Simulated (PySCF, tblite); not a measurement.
# C3H13BrSi3: geometry, infrared bands and NMR shifts

Wanted: the infrared bands and NMR shifts of C3H13BrSi3 (`[SiH3]C[SiH2]C[C@H]([SiH3])Br`), by calculation.

Computed with tblite 0.8.0 and PySCF 2.14.0, with density-fitted response routines of our own, on a single molecule in the gas phase. Atoms are numbered from 0 throughout.

### Step 1. The starting structure

20 atoms, charge 0, multiplicity 1; geometry from: force field or distance geometry start.

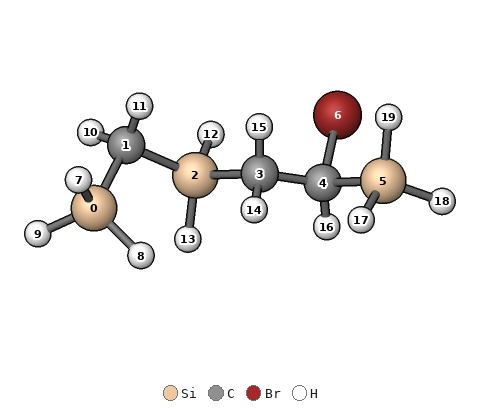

As it starts; silicon light orange, carbon grey, bromine red, hydrogen white, atoms numbered.

### Step 2. Relaxing the molecule with GFN2-xTB

What the job is given:

```
{"job": {"kind": "relax", "xc": "GFN2-xTB", "basis": "xTB"}, "charge": 0, "multiplicity": 1}
Si     2.997200    -0.970800    -0.383200
C      2.213400     0.695800    -0.803000
Si     0.835600     1.044600     0.415500
C     -0.615700    -0.007800    -0.171000
C     -1.919700     0.360000     0.496800
Si    -3.290100    -0.749200    -0.147400
Br    -2.333700     2.215800     0.038300
H      3.205400    -1.680100    -1.646500
H      2.086600    -1.697500     0.486700
H      4.292300    -0.777900     0.259700
H      2.984100     1.483200    -0.692400
H      1.806100     0.632400    -1.825300
H      0.462700     2.474600     0.367100
H      1.164300     0.635900     1.778200
H     -0.447900    -1.076100     0.028100
H     -0.731900     0.206500    -1.243200
H     -1.879100     0.269100     1.589100
H     -2.778200    -2.132200    -0.129800
H     -4.484300    -0.571100     0.677200
H     -3.572000    -0.344500    -1.507700
```

Command:

```bash
OMP_NUM_THREADS=1 python probes_run.py task.json out
```

One launch serves the whole session: the jobs run in the order shown.

The log of the run:

```text
step      E/eV     max force
  0    -606.75015    0.879
  1    -606.80346    0.569
  2    -606.87002    0.528
  3    -606.90307    0.453
  4    -606.93229    0.293
  5    -606.94341    0.256
  6    -606.95612    0.240
  7    -606.96673    0.258
  8    -606.97763    0.232
  9    -606.98567    0.195
 10    -606.99127    0.166
 11    -606.99539    0.136
 12    -606.99898    0.149
 13    -607.00192    0.112
 14    -607.00474    0.143
 15    -607.00769    0.136
 16    -607.01043    0.138
 17    -607.01264    0.107
 18    -607.01438    0.114
 19    -607.01585    0.081
 20    -607.01730    0.104
 21    -607.01890    0.093
 22    -607.02064    0.140
 23    -607.02229    0.137
 24    -607.02361    0.094
 25    -607.02466    0.094
 26    -607.02581    0.093
 27    -607.02737    0.156
 28    -607.02922    0.166
 29    -607.03086    0.113
 30    -607.03207    0.082
 31    -607.03312    0.091
 32    -607.03423    0.116
 33    -607.03532    0.104
 34    -607.03610    0.056
 35    -607.03666    0.061
 36    -607.03729    0.076
 37    -607.03817    0.113
 38    -607.03923    0.114
 39    -607.04015    0.080
 40    -607.04085    0.065
 41    -607.04153    0.070
 42    -607.04235    0.080
 43    -607.04326    0.078
 44    -607.04405    0.060
 45    -607.04465    0.059
 46    -607.04517    0.065
 47    -607.04570    0.059
 48    -607.04617    0.048
 49    -607.04655    0.042
 50    -607.04691    0.044
 51    -607.04730    0.051
 52    -607.04775    0.054
 53    -607.04822    0.054
 54    -607.04873    0.053
 55    -607.04936    0.060
 56    -607.05012    0.067
 57    -607.05079    0.054
 58    -607.05118    0.038
 59    -607.05139    0.029
 60    -607.05162    0.050
 61    -607.05198    0.069
 62    -607.05243    0.063
 63    -607.05283    0.041
 64    -607.05311    0.035
 65    -607.05336    0.048
 66    -607.05368    0.062
 67    -607.05408    0.054
 68    -607.05448    0.045
 69    -607.05482    0.040
 70    -607.05513    0.047
 71    -607.05544    0.044
 72    -607.05573    0.036
 73    -607.05594    0.032
 74    -607.05617    0.045
 75    -607.05647    0.049
 76    -607.05687    0.057
 77    -607.05736    0.056
 78    -607.05799    0.055
 79    -607.05891    0.096
 80    -607.06026    0.115
 81    -607.06201    0.115
 82    -607.06399    0.114
 83    -607.06361    0.226
 84    -607.06696    0.134
 85    -607.06813    0.122
 86    -607.06892    0.206
 87    -607.07125    0.066
 88    -607.07204    0.052
 89    -607.07279    0.128
 90    -607.07402    0.053
 91    -607.07479    0.050
 92    -607.07734    0.074
 93    -607.07852    0.076
 94    -607.08031    0.081
 95    -607.08227    0.076
 96    -607.08426    0.081
 97    -607.08551    0.082
 98    -607.08627    0.122
 99    -607.08763    0.061
100    -607.08886    0.054
101    -607.09087    0.052
102    -607.09163    0.058
103    -607.09263    0.060
104    -607.09331    0.061
105    -607.09404    0.053
106    -607.09475    0.035
107    -607.09519    0.043
108    -607.09537    0.076
109    -607.09577    0.041
110    -607.09611    0.026
111    -607.09635    0.030
112    -607.09653    0.034
113    -607.09672    0.034
114    -607.09698    0.039
115    -607.09727    0.040
116    -607.09756    0.039
117    -607.09789    0.042
118    -607.09826    0.042
119    -607.09866    0.044
120    -607.09908    0.041
121    -607.09949    0.039
122    -607.09990    0.038
123    -607.10023    0.035
124    -607.10038    0.078
125    -607.10079    0.049
126    -607.10119    0.048
127    -607.10201    0.039
128    -607.10254    0.047
129    -607.10306    0.051
130    -607.10342    0.037
131    -607.10371    0.046
132    -607.10393    0.036
133    -607.10422    0.032
134    -607.10458    0.036
135    -607.10474    0.024
136    -607.10494    0.024
137    -607.10513    0.030
138    -607.10530    0.028
139    -607.10541    0.024
140    -607.10550    0.021
141    -607.10561    0.024
142    -607.10574    0.029
143    -607.10586    0.019
144    -607.10593    0.017
145    -607.10597    0.014
146    -607.10601    0.016
147    -607.10608    0.021
148    -607.10619    0.021
149    -607.10628    0.018
150    -607.10634    0.016
151    -607.10637    0.014
152    -607.10642    0.020
153    -607.10648    0.024
154    -607.10654    0.022
155    -607.10660    0.015
156    -607.10666    0.016
157    -607.10673    0.018
158    -607.10680    0.020
159    -607.10687    0.016
160    -607.10692    0.016
161    -607.10698    0.017
162    -607.10705    0.019
163    -607.10712    0.016
164    -607.10718    0.013
165    -607.10721    0.012
166    -607.10724    0.011
167    -607.10728    0.013
168    -607.10732    0.016
169    -607.10735    0.011
170    -607.10736    0.008
```

Along the way: (not every step is listed)

| step | energy from step 0 (eV) | largest force (eV/Å) |
| --- | --- | --- |
| 0 | 0.0000 | 0.8790 |
| 1 | -0.0533 | 0.5693 |
| 2 | -0.1199 | 0.5279 |
| 3 | -0.1529 | 0.4528 |
| 4 | -0.1821 | 0.2926 |
| 5 | -0.1933 | 0.2561 |
| 6 | -0.2060 | 0.2400 |
| 7 | -0.2166 | 0.2576 |
| 8 | -0.2275 | 0.2318 |
| 23 | -0.2721 | 0.1374 |
| 38 | -0.2891 | 0.1139 |
| 53 | -0.2981 | 0.0544 |
| 68 | -0.3043 | 0.0454 |
| 83 | -0.3135 | 0.2261 |
| 98 | -0.3361 | 0.1216 |
| 113 | -0.3466 | 0.0335 |
| 128 | -0.3524 | 0.0470 |
| 143 | -0.3557 | 0.0193 |
| 158 | -0.3567 | 0.0198 |
| 165 | -0.3571 | 0.0119 |
| 166 | -0.3571 | 0.0108 |
| 167 | -0.3571 | 0.0127 |
| 168 | -0.3572 | 0.0158 |
| 169 | -0.3572 | 0.0108 |
| 170 | -0.3572 | 0.0084 |

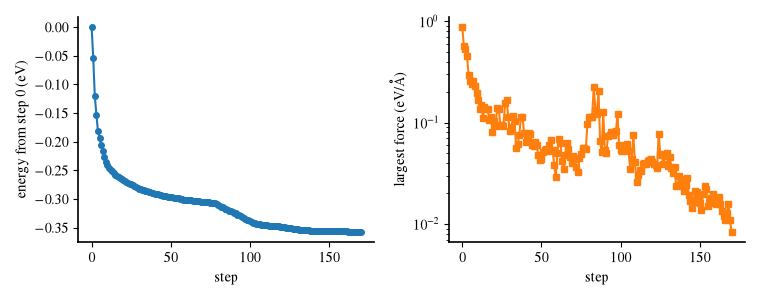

Energy and force, step by step.

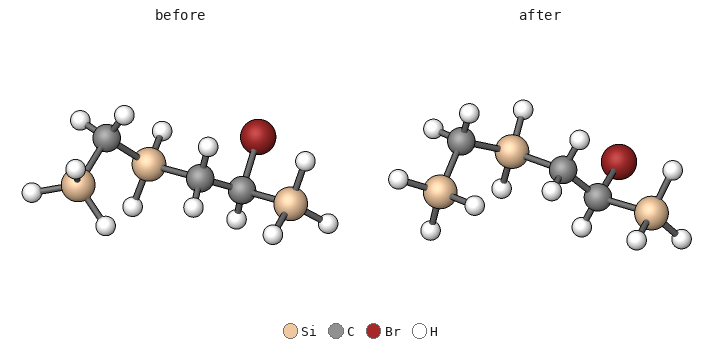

Before and after, at one scale.

Distances of close pairs at the start and the end, largest changes first:

| bond | before (Å) | after (Å) | change (Å) |
| --- | --- | --- | --- |
| C4–Si5 | 1.877 | 1.912 | +0.035 |
| C1–Si2 | 1.872 | 1.897 | +0.025 |
| Si2–C3 | 1.886 | 1.910 | +0.024 |
| C1–H10 | 1.107 | 1.089 | -0.018 |
| C4–Br6 | 1.956 | 1.973 | +0.017 |
| Si5–H19 | 1.447 | 1.461 | +0.014 |
| Si0–H8 | 1.454 | 1.467 | +0.014 |
| C1–H11 | 1.102 | 1.090 | -0.012 |

The final coordinates are the input of the step that follows.

### Step 3. Harmonic vibrations with GFN2-xTB

What the job is given:

```
{"job": {"kind": "ir", "xc": "GFN2-xTB", "basis": "xTB"}, "charge": 0, "multiplicity": 1}
Si     2.927119    -1.098604    -0.306540
C      2.367278     0.653277    -0.777131
Si     0.786221     1.294963     0.052547
C     -0.674137     0.164504    -0.434563
C     -1.811207     0.198804     0.565049
Si    -3.341092    -0.832859     0.062754
Br    -2.444021     2.053143     0.798245
H      4.223295    -1.383643    -0.927583
H      1.954990    -2.087102    -0.787514
H      3.046300    -1.215742     1.148344
H      3.166098     1.351176    -0.529760
H      2.249150     0.705466    -1.859515
H      0.514419     2.671139    -0.377847
H      0.930640     1.252712     1.514845
H     -0.342423    -0.873729    -0.510917
H     -1.050438     0.443222    -1.421528
H     -1.444277    -0.073621     1.555602
H     -2.897263    -2.220203    -0.086488
H     -4.343202    -0.699843     1.115365
H     -3.822601    -0.292382    -1.206097
```

The log of the run:

```text
mode    cm-1     km/mol
  1      19.9      1.34
  2      41.1      0.54
  3      63.0      1.16
  4      98.6      0.66
  5     111.7      0.21
  6     129.5      0.60
  7     137.0      0.26
  8     150.4      0.07
  9     207.8      0.72
 10     254.6      0.49
 11     314.2      4.86
 12     447.8     31.18
 13     466.7      2.94
 14     493.1     20.62
 15     516.5     38.10
 16     547.3     50.08
 17     588.7     58.54
 18     602.8     47.31
 19     647.0     24.95
 20     705.6     70.33
 21     730.1     95.49
 22     755.9    265.27
 23     758.7    225.31
 24     766.6     42.15
 25     768.6    118.26
 26     772.4     70.95
 27     785.6    469.70
 28     791.3    345.13
 29     797.5    219.50
 30     804.6    377.32
 31     813.5    137.34
 32     836.4    109.13
 33    1026.9      7.86
 34    1064.7      7.46
 35    1123.2     17.23
 36    1143.7     65.95
 37    1148.8     59.82
 38    1228.7     17.77
 39    1301.4     15.70
 40    1458.8      0.23
 41    1471.6      1.95
 42    2212.7    157.52
 43    2223.1    353.89
 44    2243.4    237.78
 45    2248.6    377.55
 46    2255.2    281.31
 47    2270.9    336.92
 48    2303.0    215.87
 49    2314.7    256.73
 50    2950.7      8.02
 51    2957.2     57.42
 52    2968.8      4.06
 53    2976.2     43.54
 54    2990.9     24.33
```

Hardware: 1 thread of Arm Neoverse N1, shared host.

Which atoms move in the most intense modes:

| cm⁻¹ | km/mol | atoms |
| --- | --- | --- |
| 756 | 265.3 | H17 14 %, H8 10 % |
| 786 | 469.7 | H17 24 %, H18 22 %, H19 21 %, Si5 10 % |
| 791 | 345.1 | H9 33 %, H7 26 % |
| 805 | 377.3 | H7 33 %, H8 22 % |
| 2223 | 353.9 | H8 91 % |
| 2249 | 377.6 | H7 81 % |
| 2255 | 281.3 | H9 86 % |
| 2271 | 336.9 | H17 96 % |

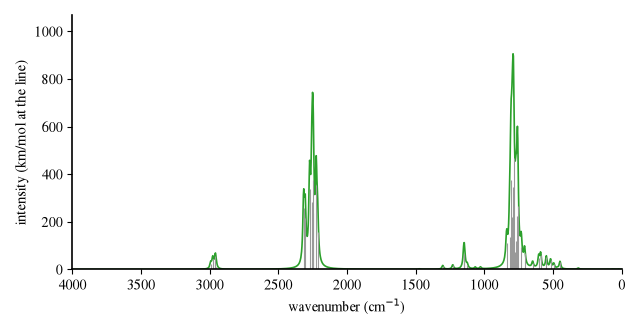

The infrared spectrum from these modes, unscaled. Lines are broadened to a width of 14 cm⁻¹ (Lorentzian).

### Step 4. Shielding tensors: PBE0/pcSseg-1

The job, as its differences from that of step 3:

```diff
@@ -1,2 +1,2 @@
-{"job": {"kind": "ir", "xc": "GFN2-xTB", "basis": "xTB"}, "charge": 0, "multiplicity": 1}
+{"job": {"kind": "nmr", "xc": "PBE0", "basis": "pcSseg-1"}, "charge": 0, "multiplicity": 1}
 Si     2.927119    -1.098604    -0.306540
```

Level: GIAO PBE0/pcSseg-1 NMR shielding, non-relativistic, gas phase.

The log of the run:

```text
coarse grid: 74248 points
cycle   1  E = -3563.5857559009  dE = -1.045e+00  |g| = 7.781e-01  |ddm| = 3.996e+00
cycle   2  E = -3563.5806837182  dE =  5.072e-03  |g| = 5.347e-01  |ddm| = 7.021e-01
cycle   3  E = -3563.6255918152  dE = -4.491e-02  |g| = 1.673e-01  |ddm| = 5.292e-01
cycle   4  E = -3563.6328450112  dE = -7.253e-03  |g| = 2.680e-02  |ddm| = 1.835e-01
cycle   5  E = -3563.6329851654  dE = -1.402e-04  |g| = 7.887e-03  |ddm| = 3.254e-02
cycle   6  E = -3563.6330007400  dE = -1.557e-05  |g| = 2.282e-03  |ddm| = 8.765e-03
cycle   7  E = -3563.6330018646  dE = -1.125e-06  |g| = 6.359e-04  |ddm| = 2.495e-03
final grid: 152312 points
cycle   8  E = -3563.6329973583  dE =  5.381e-08  |g| = 9.255e-04  |ddm| = 2.245e-03
cycle   9  E = -3563.6329970788  dE =  2.796e-07  |g| = 1.396e-03  |ddm| = 2.193e-03
cycle  10  E = -3563.6329975679  dE = -4.891e-07  |g| = 1.056e-04  |ddm| = 1.355e-03
cycle  11  E = -3563.6329975708  dE = -2.939e-09  |g| = 1.136e-05  |ddm| = 1.019e-04
cycle  12  E = -3563.6329975708  dE = -2.910e-11  |g| = 3.820e-06  |ddm| = 1.705e-05
converged SCF energy = -3563.6329975708

GIAO shielding tensors (ppm)
atom      isotropic    diamagn.    paramagn.     s11        s22        s33       span
  0 Si     423.297     879.517    -456.220    396.273    404.616    469.001     72.727
  1 C      200.056     257.095     -57.040    190.957    199.564    209.647     18.690
  2 Si     383.035     881.051    -498.015    347.314    381.856    419.935     72.620
  3 C      164.793     255.351     -90.557    145.862    157.715    190.803     44.941
  4 C      139.822     248.580    -108.758    102.788    142.416    174.261     71.473
  5 Si     403.687     879.164    -475.478    369.278    378.420    463.363     94.085
  6 Br    2226.097    3124.222    -898.125   1729.233   2015.055   2934.004   1204.772
  7 H       27.587      28.209      -0.622     23.750     25.072     33.940     10.190
  8 H       27.806      30.072      -2.266     23.646     27.769     32.003      8.357
  9 H       27.818      29.317      -1.499     24.357     26.367     32.730      8.373
 10 H       31.948      29.160       2.788     25.944     29.117     40.783     14.839
 11 H       32.013      31.793       0.220     26.927     29.611     39.500     12.573
 12 H       26.746      30.077      -3.331     21.409     28.277     30.551      9.141
 13 H       27.477      30.784      -3.306     23.227     28.252     30.953      7.727
 14 H       30.401      35.769      -5.369     23.249     29.844     38.109     14.860
 15 H       30.295      33.719      -3.424     26.113     30.929     33.844      7.731
 16 H       28.043      31.550      -3.507     23.746     26.708     33.674      9.928
 17 H       27.569      28.726      -1.157     23.452     25.692     33.562     10.110
 18 H       27.537      28.487      -0.950     23.396     25.808     33.407     10.011
 19 H       27.795      28.946      -1.151     24.588     26.590     32.207      7.619
```

Wall time 2 min (1 thread of Arm Neoverse N1, shared host); peak memory 1.1 GiB.

Shifts follow as δ = σ(reference) − σ, with reference shieldings (ppm) from runs at the same level and on the same kind of geometry: 1H TMS 31.72, 13C TMS 186.9, 29Si TMS 349.2, 79Br HBr 2622. The references are single molecules in the gas phase. Atoms listed in one row are averaged.

| atoms | environment | σ (ppm) | δ (ppm) | δ scaled to CDCl3 |
| --- | --- | --- | --- | --- |
| C4 | sp3 CH bonded to Br and Si | 139.8 | 47.1 | 29.2 |
| C3 | sp3 CH2 bonded to Si | 164.8 | 22.1 | 19.7 |
| C1 | sp3 CH2 bonded to 2 Si | 200.1 | -13.1 | -14.7 |
| H12 | hydrogen on a silicon bonded to 2 C | 26.75 | 4.97 | – |
| H13 | hydrogen on a silicon bonded to 2 C | 27.48 | 4.24 | – |
| H17, H18, H19 | hydrogen on a silicon bonded to C | 27.63 | 4.08 | – |
| H7, H8, H9 | hydrogen on a silicon bonded to C | 27.74 | 3.98 | – |
| H16 | hydrogen on an sp3 CH bonded to Br and Si | 28.04 | 3.67 | 3.57 |
| H15 | hydrogen on an sp3 CH2 bonded to Si | 30.30 | 1.42 | 1.45 |
| H14 | hydrogen on an sp3 CH2 bonded to Si | 30.40 | 1.32 | 1.35 |
| H10 | hydrogen on an sp3 CH2 bonded to 2 Si | 31.95 | -0.23 | -0.11 |
| H11 | hydrogen on an sp3 CH2 bonded to 2 Si | 32.01 | -0.30 | -0.17 |
| Si2 | silicon bonded to 2 C, 2 H | 383.0 | -33.9 | – |
| Si5 | silicon bonded to C, 3 H | 403.7 | -54.5 | – |
| Si0 | silicon bonded to C, 3 H | 423.3 | -74.1 | – |
| Br6 | bromine bonded to C | 2226 | 396 | – |

The scaled column applies a straight-line fit of computed shieldings to shifts measured in CDCl3, with any fitted terms for Cl, Br or S neighbours (root-mean-square error 0.16 ppm for H, 1.9 ppm for C).

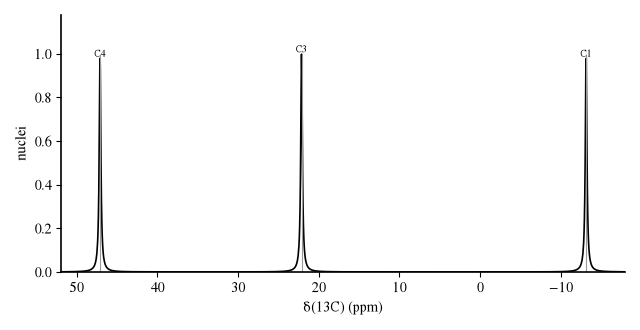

13C lines at the computed shifts, without couplings. Lines are broadened to a width of 0.24 ppm (Lorentzian).

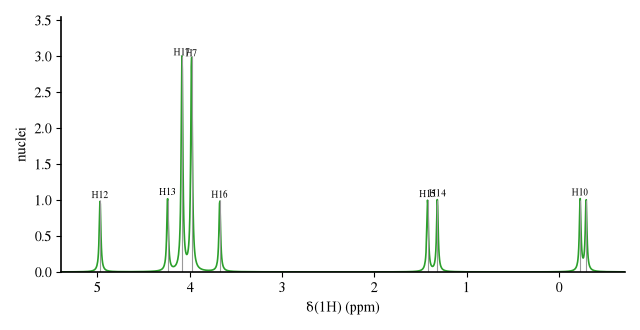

1H lines at the computed shifts, without couplings. Lines are broadened to a width of 0.02 ppm (Lorentzian).

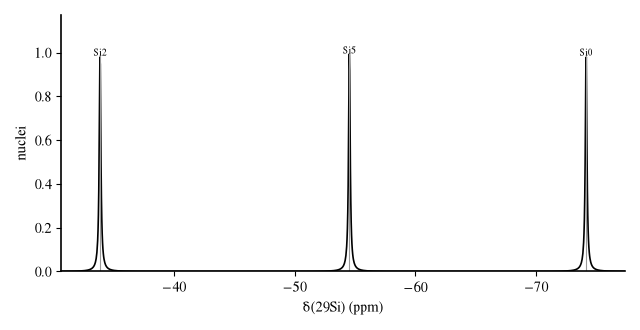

29Si lines at the computed shifts, without couplings. Lines are broadened to a width of 0.16 ppm (Lorentzian).

The run also stored atomic charges by several schemes (e):

| atoms | Mulliken | IAO | Hirshfeld | ESP fit |
| --- | --- | --- | --- | --- |
| Si0 | 0.48 | 0.60 | 0.31 | 0.48 |
| C1 | -0.86 | -0.83 | -0.25 | -0.51 |
| Si2 | 0.67 | 0.76 | 0.32 | 0.46 |
| C3 | -0.49 | -0.54 | -0.17 | -0.20 |
| C4 | -0.50 | -0.38 | -0.08 | -0.51 |
| Si5 | 0.56 | 0.61 | 0.30 | 0.38 |
| Br6 | -0.16 | -0.08 | -0.02 | -0.07 |

Hirshfeld charges:

Si0 0.31; C1 -0.25; Si2 0.32; C3 -0.17; C4 -0.08; Si5 0.30; Br6 -0.02; H7 -0.08; H8 -0.08; H9 -0.08; H10 0.04; H11 0.04; H12 -0.08; H13 -0.08; H14 0.04; H15 0.04; H16 0.04; H17 -0.08; H18 -0.07; H19 -0.07

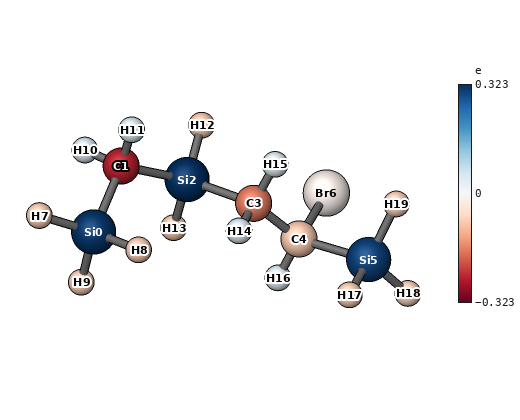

Hirshfeld charges, as colours on the atoms.

Mayer bond orders: Si0–C1 0.92, C1–Si2 0.91, Si2–C3 0.85, C3–C4 1.00, C4–Si5 0.83, C4–Br6 0.98.

The fields below are evaluated on a grid from the run's orbitals.

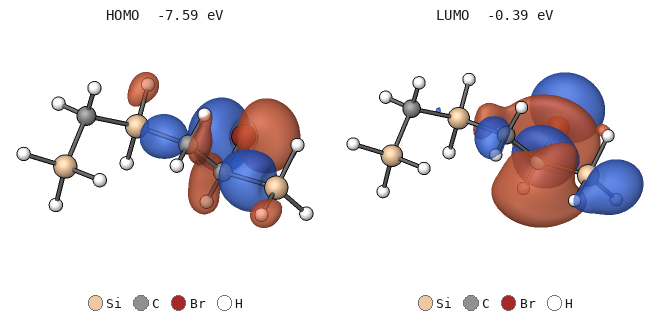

Frontier orbitals at PBE0/pcSseg-1; each surface holds 70 % of the orbital's density, blue and red mark the sign.

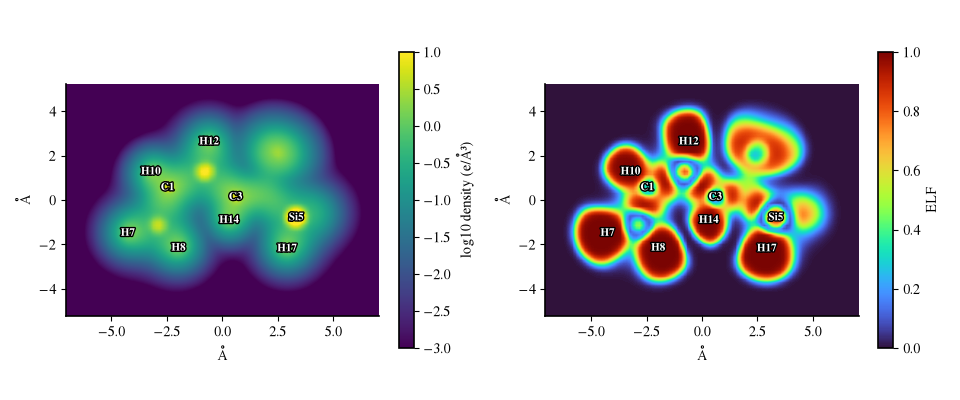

Density (left) and ELF (right) in a plane through or near 9 of the atoms.

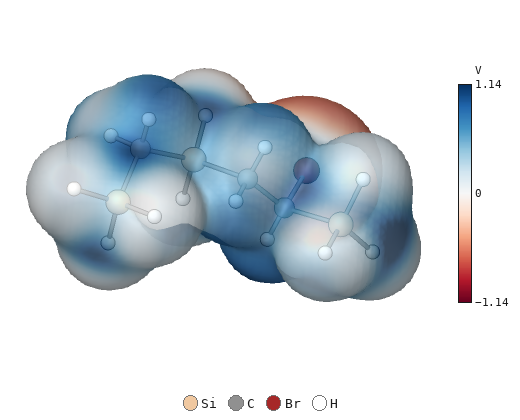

The potential that a unit positive charge feels on the 0.002 e/bohr³ surface, from -0.65 V near Br6 to 1.14 V near H17.

### Step 5. Results

| quantity | value |
| --- | --- |
| strongest single infrared mode (GFN2-xTB) | 786 cm⁻¹, 470 km/mol |
| zero-point energy (GFN2-xTB) | 85.5 kcal/mol |
| 13C shifts against TMS (PBE0/pcSseg-1) | 47.1, 22.1, -13.1 ppm |
| 1H shifts against TMS (PBE0/pcSseg-1, means over atoms taken as alike) | 4.97, 4.24, 4.08, 3.98, 3.67, 1.42, 1.32, -0.23, -0.30 ppm |
| 29Si shifts against TMS (PBE0/pcSseg-1) | -33.9, -54.5, -74.1 ppm |
| 79Br shifts against HBr (PBE0/pcSseg-1) | 396 ppm |
| surface potential, least and greatest | -0.65 V and 1.14 V |

The optimisation took 170 steps and gained 0.357 eV; among the close pairs (by a distance rule), C4–Si5 changed most, from 1.877 to 1.912 Å. No mode is imaginary among the 54: a minimum at this level. The strongest single mode, at 786 cm⁻¹, is carried by H17, H18, H19, Si5. GFN2-xTB is a fitted tight-binding method: band positions and strengths are rough. Its intensities can rank the bands wrongly. C4 stands next to heavy halogen, whose spin-orbit shielding this run leaves out, so the computed shift lies too far downfield, most of all for carbon beside Br or I. At PBE0/pcSseg-1: The widest tensor belongs to Br6: span 1205 ppm, with a paramagnetic part of -898 ppm. At PBE0/pcSseg-1, counted by nearest atom on the grid, the HOMO lies on Br6 54 %; C4 13 %, the LUMO on Br6 35 %; C4 25 %. Spin-orbit coupling is left out, which matters for shieldings and couplings at and beside the heavy atoms.
